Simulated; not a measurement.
# Calculations on LiW16

### Relaxation

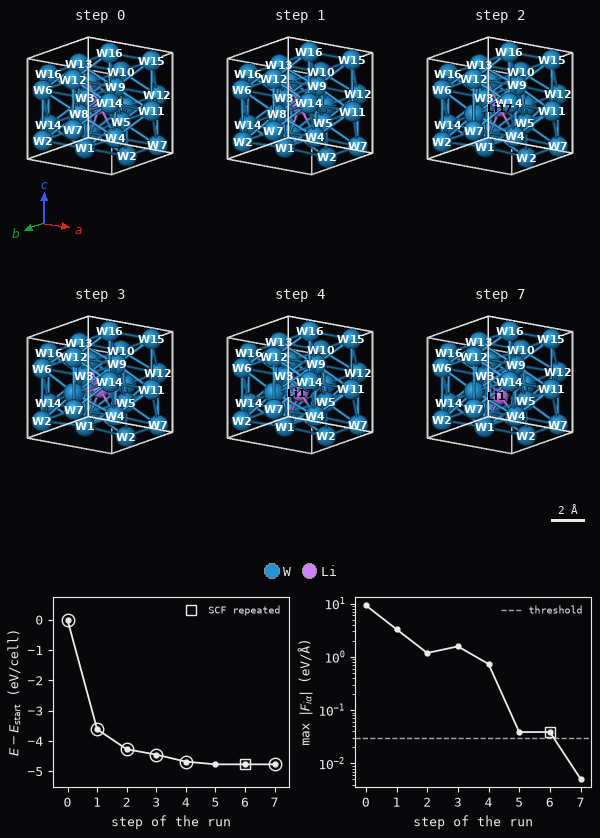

Frames of a relaxation of a defect cell of composition LiW$_{16}$, marked on the history of the run. Style: ball-and-stick. Shown: the cell of the calculation, reduced to other axes (origin shifted), from a free direction. Lengths and directions refer to the drawn axes.

It is an interstitial Li in bcc W. The run was meant to prepare an end point of a later path (interstitial hop) calculation, from a guessed geometry; whether the relaxed structure still is that end point isn't judged here.

Computed with DFT PBE, scalar-relativistic, plane waves, PAW.

Input file:
```yaml
crystal:
  lattice:
    - [6.32, 0.0, 0.0]
    - [0.0, 6.32, 0.0]
    - [0.0, 0.0, 6.32]
  atoms:
    - { symbol: W, position: [0.0, 0.0, 0.0] }
    - { symbol: W, position: [0.5, 0.0, 0.0] }
    - { symbol: W, position: [0.0, 0.5, 0.0] }
    - { symbol: W, position: [0.0, 0.0, 0.5] }
    - { symbol: W, position: [0.25, 0.25, 0.25] }
    - { symbol: W, position: [0.5, 0.5, 0.0] }
    - { symbol: W, position: [0.5, 0.0, 0.5] }
    - { symbol: W, position: [0.75, 0.25, 0.25] }
    - { symbol: W, position: [0.0, 0.5, 0.5] }
    - { symbol: W, position: [0.25, 0.75, 0.25] }
    - { symbol: W, position: [0.25, 0.25, 0.75] }
    - { symbol: W, position: [0.5, 0.5, 0.5] }
    - { symbol: W, position: [0.75, 0.75, 0.25] }
    - { symbol: W, position: [0.75, 0.25, 0.75] }
    - { symbol: W, position: [0.25, 0.75, 0.75] }
    - { symbol: W, position: [0.75, 0.75, 0.75] }
    - { symbol: Li, position: [-0.0046771, 0.3674895, 0.2542979] }
basis:
  ecutwfc: 420.0
kpoints:
  mp_grid: { grid: [3, 3, 3] }
hamiltonian:
  xc: pbe
scf:
  occupations: { method: gaussian, width: 0.15 }
  lower_state_search: "off"
relax:
  f_tol: 0.03
  max_steps: 60
  adjacent_minimum: "off"
```

Launched with:
```bash
dft run input.yaml --threads 4 --pin off --max-ram 10240MiB --backend cpu --events-out ev --progress --plain --runs-dir out
```

> Describe the path.

Li17 moves most: 0.70 Å along −c. Largest moves by element: Li 0.70 Å, W 0.36 Å. The cell stays as it was. Some distances before and after: W5–W8 3.160 → 3.872 Å, W5–W8 (another image) 3.160 → 2.448 Å, W13–Li17 2.872 → 3.528 Å, W10–Li17 2.904 → 3.528 Å. New near contacts form: W5–W8 (3.16 → 2.45 Å). Bond angles that change, for instance: W5–Li17–W8 129.6° → 179.9°, W3–Li17–W9 124.1° → 90.1°, W3–Li17–W4 151.2° → 180.0°. The energy falls by 4.768 eV per cell of the calculation in 6 accepted moves (7 points after the start). Largest force component: 9.3 eV/Å at the start, 0.0052 eV/Å at the end. 1 step only repeated the SCF at the same geometry. From step 0 to 1: W atoms move most (0.18 Å), energy −3.610 eV per cell of the calculation. From step 1 to 2: W8 moves most (0.16 Å), energy −0.660 eV per cell of the calculation. From step 2 to 3: Li17 moves most (0.15 Å), energy −0.177 eV per cell of the calculation. From step 3 to 4: Li17 moves most (0.20 Å), energy −0.231 eV per cell of the calculation. From step 4 to 7: Li17 moves most (0.22 Å), energy −89.6 meV per cell of the calculation.

| step | E − E(0), meV/atom | largest force component, eV/Å | note |
| --- | --- | --- | --- |
| 0 | 0.00 | 9.2576 |  |
| 1 | -212.35 | 3.3042 |  |
| 2 | -251.19 | 1.1844 |  |
| 3 | -261.62 | 1.5748 |  |
| 4 | -275.22 | 0.7359 |  |
| 5 | -280.45 | 0.0388 |  |
| 6 | -280.45 | 0.0389 | same geometry, SCF repeated |
| 7 | -280.49 | 0.0052 |  |

Limits of the set-up: the periodic images lie only 6.3 Å apart, so the values are limited by the cell's size.

### Relaxation

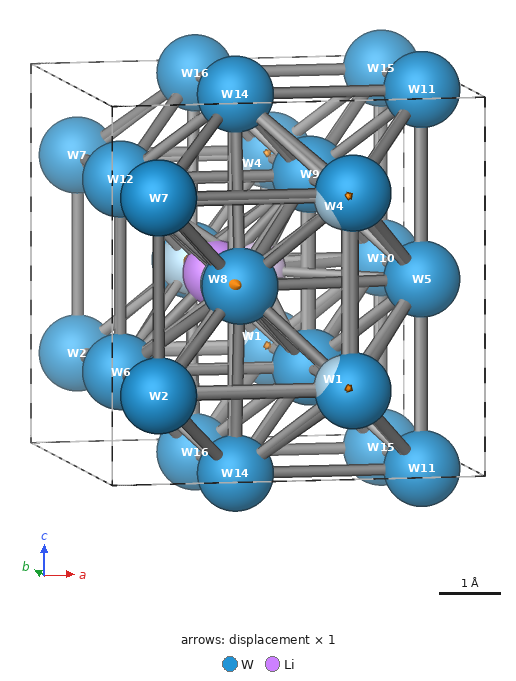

This is a relaxation of a defect cell of composition LiW16. The starting structure is drawn faded, the final one solid; orange arrows show the displacements, at their true length.

A ball-and-stick model of the cell of the calculation (origin shifted), seen slightly off an axis.

It is an interstitial Li in bcc W. The run was meant to prepare an end point of a later path (interstitial hop) calculation, from a guessed geometry; whether the relaxed structure still is that end point isn't judged here.

Level of theory: DFT PBE, scalar-relativistic, plane waves, PAW. Set-up: plane-wave cutoff 420 eV; k-point mesh 3 × 3 × 3; occupations gaussian; smearing width 0.15 eV; no spin polarisation; atoms relaxed in a fixed cell; force threshold 0.03 eV/Å; at most 60 steps.

Q: Atoms of which element are displaced furthest, and by how much?

A: Lithium: up to 0.71 Å, against 0.36 Å for tungsten.

Q: Describe the change and its energy.

A: After 5 accepted moves (6 points after the start) the energy has fallen by 4.777 eV per cell of the calculation. The largest force component goes from 9 to 0.028 eV/Å. 1 step only repeated the SCF at the same geometry. The largest move is that of the Li atom, 0.71 Å along −a. By element the largest moves are Li 0.71 Å, W 0.36 Å. The cell doesn't change. Near-neighbour distances that change, for instance: W–W 3.160 → 3.873 Å, W–W 3.160 → 2.447 Å, Li–W 2.855 → 3.521 Å, Li–W 2.883 → 3.522 Å. New near contacts form: W–W (3.16 → 2.45 Å). Among the angles between lasting bonds that change: W–Li–W 128.2° → 179.4°, W–Li–W 125.4° → 90.3°, W–Li–W 150.0° → 179.7°.

Limits of the set-up: the periodic images lie only 6.3 Å apart, so the values are limited by the cell's size.

### Path

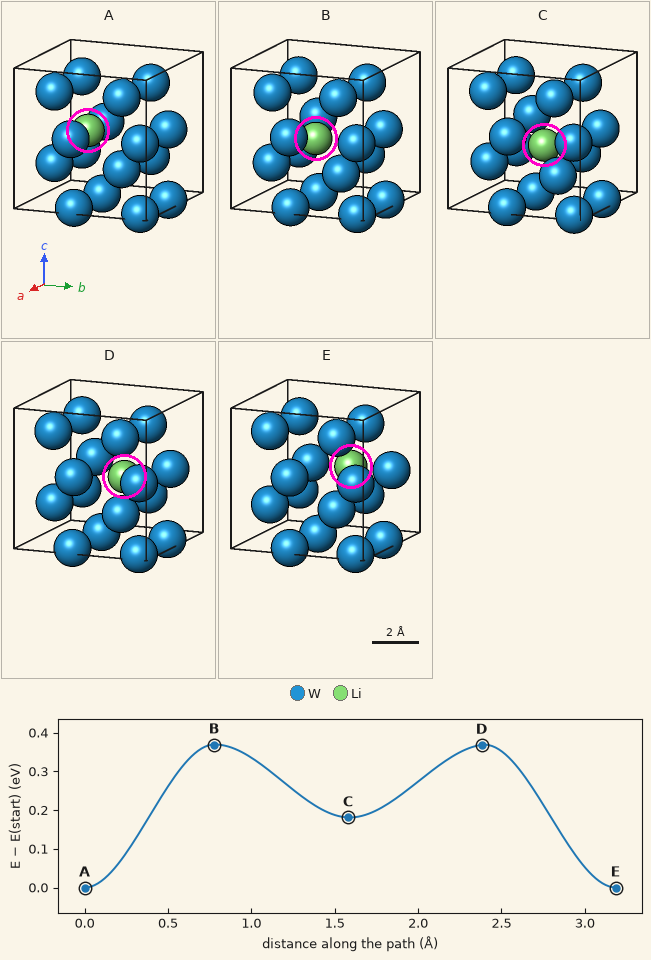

NEB run on W with an interstitial Li (17 atoms in the cell). Images are numbered from 0 (start) to 4 (end). Frames A to E are images 0, 1, 2, 3, 4. A spheres-only model of the simulation cell (origin moved), seen slightly off an axis. The moving atom is ringed, with any periodic copies.

Computed with DFT PBE, scalar-relativistic, plane waves, PAW. Run with plane-wave cutoff 420 eV; k-point mesh 3 × 3 × 3; Gaussian smearing 0.15 eV; 3 movable images; climbing image; force threshold 0.05 eV/Å; iteration limit 61; starting path by image-dependent pair potential.

Describe the mechanism and the energy profile.

The barrier is about 0.37 eV in both directions, with image 1 at the top; the ends have the same energy. The profile has 2 maxima (images 1, 3) with a dip at image 2 (+0.18 eV), so the process runs in steps. The path has more than one stage, and so few images may leave a stage unresolved. The Li atom travels furthest, 2.16 Å from end to end, along [−1 1 0], on a path that bends up to 0.75 Å away from the straight line. At the highest image its nearest neighbour (W) is 1.89 Å away, against 1.94 Å at the start, and the surrounding atoms stand up to 0.31 Å off the mean of their end positions. The band converged in 13 iterations. The largest component of the band force went from 3.5 to 0.029 eV/Å. The climbing image converged on the top of the path. A check of its curvatures found one unstable direction (−2.3 eV/Å²), as a transition state must have.

Limits of the set-up: the periodic images lie only 6.3 Å apart, so the values are limited by the cell's size.

The run took 21 min on 4 threads of Arm Neoverse V1 (shared host), peak memory 2.2 GiB.
